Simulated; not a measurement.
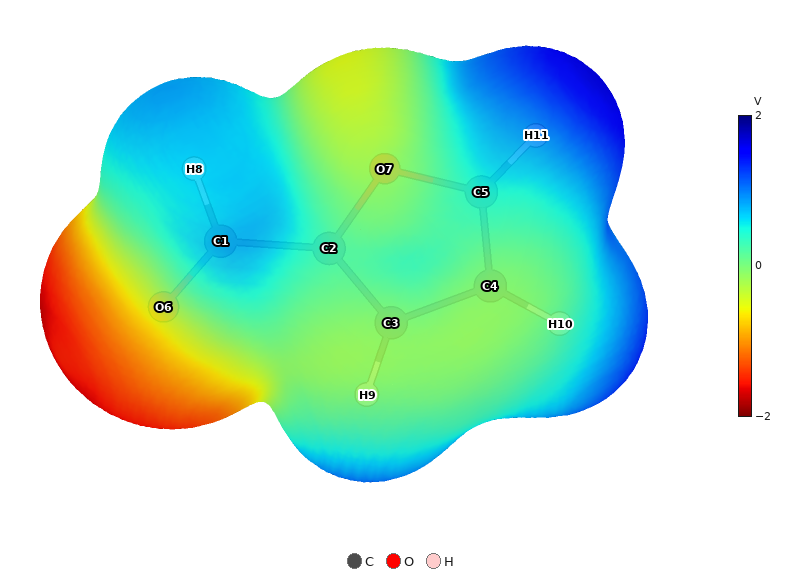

C$_{5}$H$_{4}$O$_{2}$. The electrostatic potential painted on the density surface at 0.002 e/bohr³, seen at a tilt; the colour scale runs from red (negative) to blue (positive).

Geometry: B3LYP/def2-SVP.

Method: isolated molecule in a Gaussian basis; Kohn-Sham density functional theory, functional PBE0.

Input

```
crystal:
  periodic: [false, false, false]
  atoms:
    - {symbol: C, position_ang: [-1.754661, 0.043176, 3.052108]}
    - {symbol: C, position_ang: [-0.924987, -0.009711, 1.851406]}
    - {symbol: C, position_ang: [0.184910, -0.754345, 1.519941]}
    - {symbol: C, position_ang: [0.550734, -0.360173, 0.201527]}
    - {symbol: C, position_ang: [-0.362715, 0.594468, -0.172161]}
    - {symbol: O, position_ang: [-1.562954, -0.636675, 4.036932]}
    - {symbol: O, position_ang: [-1.254604, 0.813465, 0.811532]}
    - {symbol: H, position_ang: [-2.598118, 0.777152, 2.987010]}
    - {symbol: H, position_ang: [0.662402, -1.490232, 2.162877]}
    - {symbol: H, position_ang: [1.380025, -0.730546, -0.397529]}
    - {symbol: H, position_ang: [-0.491543, 1.180754, -1.079107]}
basis:
  gaussian: {orbitals: def2-SVPD}
hamiltonian: {xc: {name: PBE0}}
output: {forces: true, orbitals: {seedname: orbitals}}
```

Launched as:

```sh
dft run input.yaml --threads 2 --pin off --max-ram 4350MiB --events-out events.jsonl --progress --plain --runs-dir runs
```

Which sites attract a positive test charge, and which a negative one?

A positive charge is drawn to the negative regions and a negative charge to the positive ones. The most negative region (about −1.7 V) lies over O6, the most positive (about +1.6 V) over H11. O6 is a likely acceptor of a hydrogen bond.

What dipole moment does the calculation give?

Its dipole moment is 3.74 D.

The run behind this (11 atoms in its input) took 5.1 s on 2 threads of Arm Neoverse V2. The host was shared, and the program was a development build.
